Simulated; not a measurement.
**Geometry relaxation, with input and output: YAgH$_{4}$ (part 1 of 2)**

- system: YAgH$_{4}$ (6 atoms in the cell)
- method: DFT, PBEsol, plane waves, PAW, no spin polarisation

The structure was built on a prototype by a generator; it need not be a known phase. Figures and captions count atoms from 1; the log counts them from 0 in places.

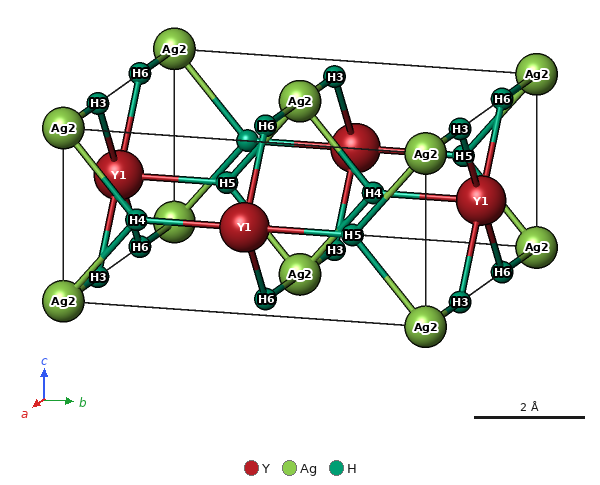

*The input geometry (ball-and-stick view of the cell 2 times as large as that of the calculation, set on its symmetry axes, seen slightly off an axis; atoms are numbered from 1 in the order of the input).*

### Input file
```yaml
crystal:
  lattice:
    - [3.39209189, -3.47505214, 0.0]
    - [3.39209189, 3.47505214, 0.0]
    - [0.0, 0.0, 3.25345005]
  atoms:
    - { symbol: "Y", position: [0.5, 0.5, 0.5] }
    - { symbol: Ag, position: [0.0, 0.0, 0.0] }
    - { symbol: H, position: [0.68922426, 0.68922426, 0.0] }
    - { symbol: H, position: [0.79804821, 0.20195179, 0.5] }
    - { symbol: H, position: [0.20195179, 0.79804821, 0.5] }
    - { symbol: H, position: [0.31077574, 0.31077574, 0.0] }
kpoints:
  mp_grid: { grid: [4, 4, 6] }
hamiltonian:
  xc: pbesol
scf:
  occupations: { method: fermi_dirac, width: 0.03 }
relax:
  f_tol: 0.01
  cell: {}
  max_steps: 120
```

Hardware: 2 threads of AMD EPYC (Zen 3), 144 GiB of memory available, shared host.

Launched with:
```bash
dft run input.yaml --threads 2 --pin off --max-ram 20275MiB --backend cpu --events-out ev --progress --plain --runs-dir out
```

### Output
```
Engine: dft, x86_64-unknown-linux-gnu
Pseudopotentials: kind: paw
Pseudopotential: Y, paw, valence charge 11, recommended cutoff 420 eV (normal), Y.paw
Pseudopotential: Ag, paw, valence charge 19, recommended cutoff 420 eV (normal), Ag.paw
Pseudopotential: H, paw, valence charge 1, recommended cutoff 420 eV (normal), H.paw
Functional definition: PBEsol
  exchange = pbesol_x
  correlation = pbesol_c
Crystal: 6 atoms, lattice volume = 76.701 Å³
Basis set: ecut = 420 eV, 1499 PW (Γ), exchange–correlation on 72×72×48 points (8 copies of the dense FFT grid, shifted against one another)
Bands: 23, of which v1, the nominal top of the filled ones, is band 17 counted from 1 (16 counted from 0)
Symmetry: 8 space group operations
Space group: Cmmm (ITA 65), of the structure as read, at distance tolerance 4.2e-5 Å
k-points: 28 of 96
Non-local potential: Y, projectors of the file, l = 0: 3, l = 1: 2, l = 2: 2, l = 3: 1
Non-local potential: Ag, projectors of the file, l = 0: 3, l = 1: 2, l = 2: 2, l = 3: 1
Non-local potential: H, projectors of the file, l = 0: 2, l = 1: 1
PAW form: soft (Blöchl's): semilocal exchange-correlation on the pseudo side does not see the compensation charge
PAW frozen core: Y, regenerated for the run's functional, and the local potential with it (the file was generated under x = pbe(κ = 0.804, μ = 0.2195149727645171), c = pbe(β = 0.06672455060314922))
PAW frozen core: Ag, regenerated for the run's functional, and the local potential with it (the file was generated under x = pbe(κ = 0.804, μ = 0.2195149727645171), c = pbe(β = 0.06672455060314922))
PAW one-centre angular grid: Y, 590 points (default); XC on 64 Gauss nodes
PAW one-centre angular grid: Ag, 590 points (default); XC on 64 Gauss nodes
PAW one-centre angular grid: H, 110 points (default); XC on 64 Gauss nodes
Initial density: superposition of atomic densities (neutral atoms: chi_scale 0, normalization atom), corrected by the library's trained network
Initial wavefunctions: pseudopotential atomic-orbital guess
Functional: x = pbesol(κ = 0.804, μ = 0.12345679012345678), c = pbesol(β = 0.046)
SCF iter   1: F=—  HF=-11379.705387 eV  |F-HF|=—  |Δ(HF+E_count)|=         —  Δρ=1.52e-2  dr2=2.03e-1  ethr=1.77e-3  ⟨swp⟩=5.8  Hψ=2589  notcnv=0  defer=2
preconditioner: auto → Kerker (q_TF=auto, 2.382 Å⁻¹)  [metal: Δε(μ)=0.025 eV  Ē_g=7.036 eV  σ=0.030 eV  W_gap=0.20  n_scr=18 (ndim 8)  ℏωp=18.0 eV  f_vac=0.008  D(μ)=1.29/eV (n_scr^D=4)]
SCF iter   2: F=—  HF=-11379.669467 eV  |F-HF|=—  |Δ(HF+E_count)|=   3.59e-2  Δρ=4.93e-3  dr2=1.44e-2  ethr=5.97e-4  ⟨swp⟩=2.1  Hψ=1171  notcnv=0  defer=30
preconditioner: auto → Resta (q_TF=auto, 2.382 Å⁻¹)  ε∞=7.2  [insulator: Δε(μ)=0.081 eV  Ē_g=7.203 eV  σ=0.030 eV  W_gap=0.58  n_scr=18 (ndim 8)  ℏωp=18.0 eV  f_vac=0.004  D(μ)=1.04/eV (n_scr^D=4)  ε∞_Penn≈7.2]
SCF iter   3: F=—  HF=-11379.666497 eV  |F-HF|=—  |Δ(HF+E_count)|=   2.97e-3  Δρ=2.06e-3  dr2=3.54e-3  ethr=4.24e-5  ⟨swp⟩=2.0  Hψ=740  notcnv=0  defer=33
SCF iter   4: F=—  HF=-11379.665877 eV  |F-HF|=—  |Δ(HF+E_count)|=   6.19e-4  Δρ=4.23e-4  dr2=1.61e-4  ethr=1.04e-5  ⟨swp⟩=2.1  Hψ=755  notcnv=0  defer=33
SCF iter   5: F=—  HF=-11379.665925 eV  |F-HF|=—  |Δ(HF+E_count)|=   4.75e-5  Δρ=1.03e-4  dr2=6.92e-6  ethr=4.73e-7  ⟨swp⟩=2.0  Hψ=864  notcnv=0  defer=33
SCF iter   6: F=—  HF=-11379.665925 eV  |F-HF|=—  |Δ(HF+E_count)|=   3.29e-7  Δρ=2.45e-5  dr2=6.09e-7  ethr=2.04e-8  ⟨swp⟩=2.1  Hψ=847  notcnv=0  defer=33
SCF iter   7: F=-11379.665926 eV  HF=-11379.665926 eV  |F-HF|=2.41e-8  |Δ(HF+E_count)|=   3.84e-7  Δρ=6.69e-6  dr2=5.00e-8  ethr=2.94e-10  ⟨swp⟩=4.0  Hψ=2045  notcnv=0
SCF 1 converged in 7 iterations: F = -11379.665926 eV  dr2 = 5.00e-8
  greatest PAW one-centre occupation: 1.001 electrons in one spin orbital (limit 2), on the Ag atom at site 1 (counted from 0), in its partial waves of l = 0
relax step   1: F+E_penalty+E_count = -11379.66592563 eV  Δ(F+E_penalty+E_count) = +0.000e0 eV  max|allowed force component| = 1.052e0 eV/Å  Δτ_max = 0.0000 Å  P = -0.735 GPa  Ω = 76.701 Å³  (7 SCF iters, dr2 threshold 1.00e-7 eV, accepted)
Crystal: 6 atoms, lattice volume = 75.436 Å³
Basis set: ecut = 420 eV, 1479 PW (Γ), exchange–correlation on 72×72×48 points (8 copies of the dense FFT grid, shifted against one another)
Initial density: handed on by an earlier stage of this run
Initial wavefunctions: those handed on with the density
iter 1 solved again at ethr=4.24e-4 eV; its pass at ethr=3.10e-3 eV (dr2=1.44e-1 eV) is discarded
SCF iter   1: F=—  HF=-11380.102117 eV  |F-HF|=—  |Δ(HF+E_count)|=         —  Δρ=1.42e-2  dr2=1.45e-1  ethr=4.24e-4  ⟨swp⟩=1.3  Hψ=3441  notcnv=0
preconditioner: auto → Kerker (q_TF=auto, 2.389 Å⁻¹)  [metal: Δε(μ)=0.063 eV  Ē_g=7.397 eV  σ=0.030 eV  W_gap=0.44  n_scr=18 (ndim 8)  ℏωp=18.1 eV  f_vac=0.000  D(μ)=1.07/eV (n_scr^D=4)]
SCF iter   2: F=—  HF=-11380.075205 eV  |F-HF|=—  |Δ(HF+E_count)|=   2.69e-2  Δρ=7.64e-3  dr2=5.49e-2  ethr=4.24e-4  ⟨swp⟩=2.4  Hψ=818  notcnv=0
SCF iter   3: F=—  HF=-11380.062844 eV  |F-HF|=—  |Δ(HF+E_count)|=   1.24e-2  Δρ=3.32e-3  dr2=8.61e-3  ethr=1.62e-4  ⟨swp⟩=2.1  Hψ=867  notcnv=0
SCF iter   4: F=—  HF=-11380.060514 eV  |F-HF|=—  |Δ(HF+E_count)|=   2.33e-3  Δρ=7.12e-4  dr2=3.90e-4  ethr=2.53e-5  ⟨swp⟩=2.0  Hψ=1059  notcnv=0  defer=1
SCF iter   5: F=—  HF=-11380.060546 eV  |F-HF|=—  |Δ(HF+E_count)|=   3.18e-5  Δρ=1.60e-4  dr2=2.59e-5  ethr=1.15e-6  ⟨swp⟩=2.0  Hψ=891  notcnv=0  defer=1
SCF iter   6: F=—  HF=-11380.060553 eV  |F-HF|=—  |Δ(HF+E_count)|=   7.04e-6  Δρ=5.73e-5  dr2=1.93e-6  ethr=7.61e-8  ⟨swp⟩=2.0  Hψ=924  notcnv=0  defer=1
SCF iter   7: F=-11380.060553 eV  HF=-11380.060553 eV  |F-HF|=9.09e-9  |Δ(HF+E_count)|=   1.78e-7  Δρ=9.58e-6  dr2=1.12e-7  ethr=1.76e-9  ⟨swp⟩=4.0  Hψ=1960  notcnv=0
SCF 2 converged in 7 iterations: F = -11380.060553 eV  dr2 = 1.12e-7
[... from here on the iterations of each SCF are left out, up to the last one ...]
relax step   2: F+E_penalty+E_count = -11380.06055312 eV  Δ(F+E_penalty+E_count) = -3.946e-1 eV  max|allowed force component| = 7.821e-2 eV/Å  Δτ_max = 0.1950 Å  P = -3.742 GPa  Ω = 75.436 Å³  energy of the carried Pulay correction = +7.850e-4 eV  (7 SCF iters, dr2 threshold 6.00e-7 eV, accepted)
Crystal: 6 atoms, lattice volume = 70.108 Å³
Basis set: ecut = 420 eV, 1395 PW (Γ), exchange–correlation on 72×72×48 points (8 copies of the dense FFT grid, shifted against one another)
preconditioner: auto → Kerker (q_TF=auto, 2.418 Å⁻¹)  [metal: Δε(μ)=0.008 eV  Ē_g=7.536 eV  σ=0.030 eV  W_gap=0.07  n_scr=18 (ndim 8)  ℏωp=18.8 eV  f_vac=0.000  D(μ)=1.05/eV (n_scr^D=4)]
preconditioner: auto → Resta (q_TF=auto, 2.418 Å⁻¹)  ε∞=6.9  [insulator: Δε(μ)=0.095 eV  Ē_g=7.718 eV  σ=0.030 eV  W_gap=0.64  n_scr=18 (ndim 8)  ℏωp=18.8 eV  f_vac=0.000  D(μ)=0.83/eV (n_scr^D=4)  ε∞_Penn≈6.9]
SCF 3 converged in 6 iterations: F = -11380.257172 eV  dr2 = 9.45e-8
relax step   3: F+E_penalty+E_count = -11380.25717233 eV  Δ(F+E_penalty+E_count) = -1.966e-1 eV  max|allowed force component| = 9.896e-2 eV/Å  Δτ_max = 0.0599 Å  P = -1.423 GPa  Ω = 70.108 Å³  energy of the carried Pulay correction = +4.240e-3 eV  (6 SCF iters, dr2 threshold 6.00e-7 eV, accepted)
Crystal: 6 atoms, lattice volume = 67.315 Å³
Basis set: ecut = 420 eV, 1321 PW (Γ), exchange–correlation on 72×72×48 points (8 copies of the dense FFT grid, shifted against one another)
preconditioner: auto → Resta (q_TF=auto, 2.435 Å⁻¹)  ε∞=7.0  [insulator: Δε(μ)=0.138 eV  Ē_g=7.843 eV  σ=0.030 eV  W_gap=0.60  n_scr=18 (ndim 8)  ℏωp=19.2 eV  f_vac=0.000  D(μ)=0.54/eV (n_scr^D=0)  ε∞_Penn≈7.0]
preconditioner: auto → Kerker (q_TF=auto, 2.435 Å⁻¹)  [metal: Δε(μ)=0.056 eV  Ē_g=7.944 eV  σ=0.030 eV  W_gap=0.41  n_scr=18 (ndim 8)  ℏωp=19.2 eV  f_vac=0.000  D(μ)=0.49/eV (n_scr^D=0)]
SCF 4 converged in 6 iterations: F = -11380.398162 eV  dr2 = 2.43e-7
relax step   4: F+E_penalty+E_count = -11380.39816186 eV  Δ(F+E_penalty+E_count) = -1.410e-1 eV  max|allowed force component| = 2.313e-1 eV/Å  Δτ_max = 0.0250 Å  P = +0.156 GPa  Ω = 67.315 Å³  energy of the carried Pulay correction = +6.154e-3 eV  (6 SCF iters, dr2 threshold 6.00e-7 eV, accepted)
Crystal: 6 atoms, lattice volume = 65.871 Å³
Basis set: ecut = 420 eV, 1287 PW (Γ), exchange–correlation on 72×72×48 points (8 copies of the dense FFT grid, shifted against one another)
preconditioner: auto → Resta (q_TF=auto, 2.444 Å⁻¹)  ε∞=6.9  [insulator: Δε(μ)=0.380 eV  Ē_g=7.982 eV  σ=0.030 eV  W_gap=0.63  n_scr=18 (ndim 8)  ℏωp=19.4 eV  f_vac=0.000  D(μ)=0.94/eV (n_scr^D=4)  ε∞_Penn≈6.9]
SCF 5 converged in 6 iterations: F = -11380.543125 eV  dr2 = 6.62e-8
relax step   5: F+E_penalty+E_count = -11380.54312457 eV  Δ(F+E_penalty+E_count) = -1.450e-1 eV  max|allowed force component| = 1.827e-1 eV/Å  Δτ_max = 0.0746 Å  P = +0.522 GPa  Ω = 65.871 Å³  energy of the carried Pulay correction = +7.173e-3 eV  (6 SCF iters, dr2 threshold 6.00e-7 eV, accepted)
Crystal: 6 atoms, lattice volume = 64.615 Å³
Basis set: ecut = 420 eV, 1271 PW (Γ), exchange–correlation on 72×72×48 points (8 copies of the dense FFT grid, shifted against one another)
preconditioner: auto → Kerker (q_TF=auto, 2.451 Å⁻¹)  [metal: Δε(μ)=0.018 eV  Ē_g=8.093 eV  σ=0.030 eV  W_gap=0.15  n_scr=18 (ndim 8)  ℏωp=19.6 eV  f_vac=0.000  D(μ)=0.88/eV (n_scr^D=4)]
SCF 6 converged in 6 iterations: F = -11380.648897 eV  dr2 = 3.32e-7
relax step   6: F+E_penalty+E_count = -11380.64889723 eV  Δ(F+E_penalty+E_count) = -1.058e-1 eV  max|allowed force component| = 2.609e-1 eV/Å  Δτ_max = 0.0770 Å  P = +0.712 GPa  Ω = 64.615 Å³  energy of the carried Pulay correction = +8.076e-3 eV  (6 SCF iters, dr2 threshold 6.00e-7 eV, accepted)
Crystal: 6 atoms, lattice volume = 63.800 Å³
Basis set: ecut = 420 eV, 1255 PW (Γ), exchange–correlation on 72×72×48 points (8 copies of the dense FFT grid, shifted against one another)
preconditioner: auto → Kerker (q_TF=auto, 2.457 Å⁻¹)  [metal: Δε(μ)=0.071 eV  Ē_g=8.127 eV  σ=0.030 eV  W_gap=0.44  n_scr=16 (ndim 8)  ℏωp=19.7 eV  f_vac=0.000  D(μ)=1.08/eV (n_scr^D=6)]
SCF 7 converged in 7 iterations: F = -11380.700873 eV  dr2 = 3.38e-8
relax step   7: F+E_penalty+E_count = -11380.70087333 eV  Δ(F+E_penalty+E_count) = -5.198e-2 eV  max|allowed force component| = 1.801e-1 eV/Å  Δτ_max = 0.1284 Å  P = -0.542 GPa  Ω = 63.800 Å³  energy of the carried Pulay correction = +8.672e-3 eV  (7 SCF iters, dr2 threshold 6.00e-7 eV, accepted)
Crystal: 6 atoms, lattice volume = 63.180 Å³
Basis set: ecut = 420 eV, 1243 PW (Γ), exchange–correlation on 72×72×48 points (8 copies of the dense FFT grid, shifted against one another)
preconditioner: auto → Kerker (q_TF=auto, 2.461 Å⁻¹)  [metal: Δε(μ)=0.098 eV  Ē_g=8.277 eV  σ=0.030 eV  W_gap=0.47  n_scr=16 (ndim 8)  ℏωp=19.8 eV  f_vac=0.000  D(μ)=0.84/eV (n_scr^D=2)]
preconditioner: auto → none  [insulator: Δε(μ)=0.109 eV  Ē_g=8.308 eV  σ=0.030 eV  W_gap=0.52  n_scr=16 (ndim 8)  ℏωp=19.8 eV  f_vac=0.000  D(μ)=0.92/eV (n_scr^D=2)  ε∞_Penn≈6.7]
SCF 8 converged in 6 iterations: F = -11380.652584 eV  dr2 = 6.20e-8
relax step   8: F+E_penalty+E_count = -11380.65258370 eV  Δ(F+E_penalty+E_count) = +4.829e-2 eV  max|allowed force component| = 5.281e-1 eV/Å  Δτ_max = 0.0268 Å  P = -0.085 GPa  Ω = 63.180 Å³  energy of the carried Pulay correction = +9.128e-3 eV  (6 SCF iters, dr2 threshold 6.00e-7 eV, rejected (line search))
Crystal: 6 atoms, lattice volume = 63.382 Å³
preconditioner: auto → none  [insulator: Δε(μ)=0.070 eV  Ē_g=8.224 eV  σ=0.030 eV  W_gap=0.51  n_scr=16 (ndim 8)  ℏωp=19.8 eV  f_vac=0.000  D(μ)=0.78/eV (n_scr^D=0)  ε∞_Penn≈6.8]
SCF 9 converged in 8 iterations: F = -11380.706250 eV  dr2 = 1.44e-12
relax step   9: F+E_penalty+E_count = -11380.70624992 eV  Δ(F+E_penalty+E_count) = -5.377e-3 eV  max|allowed force component| = 7.057e-2 eV/Å  Δτ_max = 0.0163 Å  P = +0.022 GPa  Ω = 63.382 Å³  energy of the carried Pulay correction = +8.979e-3 eV  (8 SCF iters, accepted)
Crystal: 6 atoms, lattice volume = 63.223 Å³
preconditioner: auto → none  [insulator: Δε(μ)=0.070 eV  Ē_g=8.244 eV  σ=0.030 eV  W_gap=0.53  n_scr=16 (ndim 8)  ℏωp=19.8 eV  f_vac=0.000  D(μ)=0.97/eV (n_scr^D=6)  ε∞_Penn≈6.8]
SCF 10 converged in 6 iterations: F = -11380.707348 eV  dr2 = 2.12e-11
relax step  10: F+E_penalty+E_count = -11380.70734823 eV  Δ(F+E_penalty+E_count) = -1.098e-3 eV  max|allowed force component| = 3.039e-3 eV/Å  Δτ_max = 0.0154 Å  P = +0.047 GPa  Ω = 63.223 Å³  energy of the carried Pulay correction = +9.097e-3 eV  (6 SCF iters, dr2 threshold 3.11e-7 eV, accepted)
Crystal: 6 atoms, lattice volume = 63.298 Å³
preconditioner: auto → Kerker (q_TF=auto, 2.460 Å⁻¹)  [metal: Δε(μ)=0.066 eV  Ē_g=8.247 eV  σ=0.030 eV  W_gap=0.50  n_scr=16 (ndim 8)  ℏωp=19.8 eV  f_vac=0.000  D(μ)=0.97/eV (n_scr^D=6)]
SCF 11 converged in 5 iterations: F = -11380.707304 eV  dr2 = 7.88e-9
relax step  11: F+E_penalty+E_count = -11380.70730444 eV  Δ(F+E_penalty+E_count) = +4.379e-5 eV  max|allowed force component| = 1.782e-3 eV/Å  Δτ_max = 0.0012 Å  P = -0.014 GPa  Ω = 63.298 Å³  energy of the carried Pulay correction = +9.041e-3 eV  (5 SCF iters, dr2 threshold 8.09e-9 eV, accepted)
Basis set: ecut = 420 eV, 1243 PW (Γ), exchange–correlation on 60×60×54 points (8 copies of the dense FFT grid, shifted against one another)
Initial wavefunctions: pseudopotential atomic-orbital guess (no wavefunctions were taken with the density)
preconditioner: auto → Kerker (q_TF=auto, 2.460 Å⁻¹)  [metal: Δε(μ)=0.064 eV  Ē_g=8.243 eV  σ=0.030 eV  W_gap=0.49  n_scr=16 (ndim 8)  ℏωp=19.8 eV  f_vac=0.000  D(μ)=0.98/eV (n_scr^D=6)]
SCF 12 converged in 7 iterations: F = -11380.734470 eV  dr2 = 1.73e-11
relax step  12: F+E_penalty+E_count = -11380.73446971 eV  Δ(F+E_penalty+E_count) = -2.717e-2 eV  max|allowed force component| = 3.071e-3 eV/Å  Δτ_max = 0.0000 Å  P = +0.508 GPa  Ω = 63.298 Å³  stress off target by 1.63e0 GPa  SCF on the basis re-selected at this cell (its energy is not comparable with the rows above)  (7 SCF iters)
basis re-selected at this cell: Δ(F+E_penalty+E_count) = -2.717e-2 eV, ΔP = +0.522 GPa vs the last step (what re-selecting the basis moved, of the pressure what is left beyond the Pulay correction that the steps carried, after the strain that the cell walked since its last selection, with what the two solves' SCF thresholds leave and, on support functions, any second-order correction that the steps lacked; it is no measure of the basis error at this ecutwfc). The dense FFT grid was sized anew with the basis: this SCF ran on 30×30×27 points, the steps before it on 36×36×24, so part of this shift can come from that change (see relax.cell in the input reference). This SCF's stress stands 1.63e0 GPa from its target on what of the cell is left free (relax.cell.stress_tol is 5.00e-2 GPa) and its largest allowed force component is 3.07e-3 eV/Å (relax.f_tol is 1.00e-2 eV/Å): not within both, so this SCF does not close the relaxation
Crystal: 6 atoms, lattice volume = 63.310 Å³
Basis set: ecut = 420 eV, 1259 PW (Γ), exchange–correlation on 60×60×54 points (8 copies of the dense FFT grid, shifted against one another)
preconditioner: auto → Kerker (q_TF=auto, 2.460 Å⁻¹)  [metal: Δε(μ)=0.064 eV  Ē_g=8.231 eV  σ=0.030 eV  W_gap=0.44  n_scr=16 (ndim 8)  ℏωp=19.8 eV  f_vac=0.000  D(μ)=1.13/eV (n_scr^D=6)]
SCF 13 converged in 6 iterations: F = -11380.740534 eV  dr2 = 1.40e-7
relax step  13: F+E_penalty+E_count = -11380.74053413 eV  Δ(F+E_penalty+E_count) = -6.064e-3 eV  max|allowed force component| = 8.519e-3 eV/Å  Δτ_max = 0.0194 Å  P = +0.158 GPa  Ω = 63.310 Å³  energy of the carried Pulay correction = +3.575e-5 eV  (6 SCF iters, dr2 threshold 6.00e-7 eV, accepted)
Crystal: 6 atoms, lattice volume = 63.352 Å³
Basis set: ecut = 420 eV, 1251 PW (Γ), exchange–correlation on 60×60×54 points (8 copies of the dense FFT grid, shifted against one another)
preconditioner: auto → Kerker (q_TF=auto, 2.459 Å⁻¹)  [metal: Δε(μ)=0.062 eV  Ē_g=8.231 eV  σ=0.030 eV  W_gap=0.43  n_scr=16 (ndim 8)  ℏωp=19.8 eV  f_vac=0.000  D(μ)=1.14/eV (n_scr^D=6)]
SCF 14 converged in 5 iterations: F = -11380.741205 eV  dr2 = 5.40e-7
relax step  14: F+E_penalty+E_count = -11380.74120545 eV  Δ(F+E_penalty+E_count) = -6.713e-4 eV  max|allowed force component| = 3.018e-3 eV/Å  Δτ_max = 0.0104 Å  P = +0.044 GPa  Ω = 63.352 Å³  energy of the carried Pulay correction = +3.009e-5 eV  (5 SCF iters, dr2 threshold 5.86e-7 eV, accepted)
Crystal: 6 atoms, lattice volume = 63.384 Å³
preconditioner: auto → Kerker (q_TF=auto, 2.459 Å⁻¹)  [metal: Δε(μ)=0.052 eV  Ē_g=8.228 eV  σ=0.030 eV  W_gap=0.36  n_scr=16 (ndim 8)  ℏωp=19.8 eV  f_vac=0.000  D(μ)=1.17/eV (n_scr^D=6)]
SCF 15 converged in 5 iterations: F = -11380.741209 eV  dr2 = 1.00e-8
relax step  15: F+E_penalty+E_count = -11380.74120852 eV  Δ(F+E_penalty+E_count) = -3.066e-6 eV  max|allowed force component| = 1.354e-3 eV/Å  Δτ_max = 0.0020 Å  P = +0.008 GPa  Ω = 63.384 Å³  energy of the carried Pulay correction = +2.297e-6 eV  (5 SCF iters, dr2 threshold 2.95e-8 eV, accepted)
Basis set: ecut = 420 eV, 1251 PW (Γ), exchange–correlation on 54×54×60 points (8 copies of the dense FFT grid, shifted against one another)
iter 1 solved again at ethr=3.25e-8 eV; its pass at ethr=3.10e-3 eV (dr2=1.11e-5 eV) is discarded
SCF iter   1: F=—  HF=-11380.741280 eV  |F-HF|=—  |Δ(HF+E_count)|=         —  Δρ=1.25e-4  dr2=3.87e-7  ethr=3.25e-8  ⟨swp⟩=3.5  Hψ=4371  notcnv=0
preconditioner: auto → Kerker (q_TF=auto, 2.459 Å⁻¹)  [metal: Δε(μ)=0.054 eV  Ē_g=8.226 eV  σ=0.030 eV  W_gap=0.38  n_scr=16 (ndim 8)  ℏωp=19.8 eV  f_vac=0.000  D(μ)=1.18/eV (n_scr^D=6)]
SCF iter   2: F=—  HF=-11380.741301 eV  |F-HF|=—  |Δ(HF+E_count)|=   2.12e-5  Δρ=6.39e-5  dr2=1.05e-7  ethr=1.14e-9  ⟨swp⟩=1.7  Hψ=734  notcnv=0
SCF iter   3: F=—  HF=-11380.741304 eV  |F-HF|=—  |Δ(HF+E_count)|=   3.45e-6  Δρ=1.63e-6  dr2=1.67e-9  ethr=3.10e-10  ⟨swp⟩=2.0  Hψ=896  notcnv=0
SCF iter   4: F=—  HF=-11380.741304 eV  |F-HF|=—  |Δ(HF+E_count)|=  9.09e-12  Δρ=7.59e-7  dr2=5.17e-10  ethr=4.91e-12  ⟨swp⟩=2.4  Hψ=977  notcnv=0
SCF iter   5: F=—  HF=-11380.741304 eV  |F-HF|=—  |Δ(HF+E_count)|=  2.00e-11  Δρ=4.59e-7  dr2=1.33e-10  ethr=1.52e-12  ⟨swp⟩=1.3  Hψ=652  notcnv=0
SCF iter   6: F=-11380.741304 eV  HF=-11380.741304 eV  |F-HF|=1.82e-12  |Δ(HF+E_count)|=  4.00e-11  Δρ=1.38e-7  dr2=1.37e-11  ethr=1.00e-12  ⟨swp⟩=4.0  Hψ=1955  notcnv=0
SCF 16 converged in 6 iterations: F = -11380.741304 eV  dr2 = 1.37e-11
relax step  16: F+E_penalty+E_count = -11380.74130445 eV  Δ(F+E_penalty+E_count) = -9.593e-5 eV  max|allowed force component| = 1.852e-3 eV/Å  Δτ_max = 0.0000 Å  P = +0.007 GPa  Ω = 63.384 Å³  stress off target by 2.28e-2 GPa  SCF on the basis re-selected at this cell (its energy is not comparable with the rows above)  (6 SCF iters)
```

Cost: the PBEsol relaxation behind this (6 atoms in its input) took 20 s (wall time) on 2 threads of AMD EPYC 7R13 (Zen 3). The machine was shared, and the program was a development build.
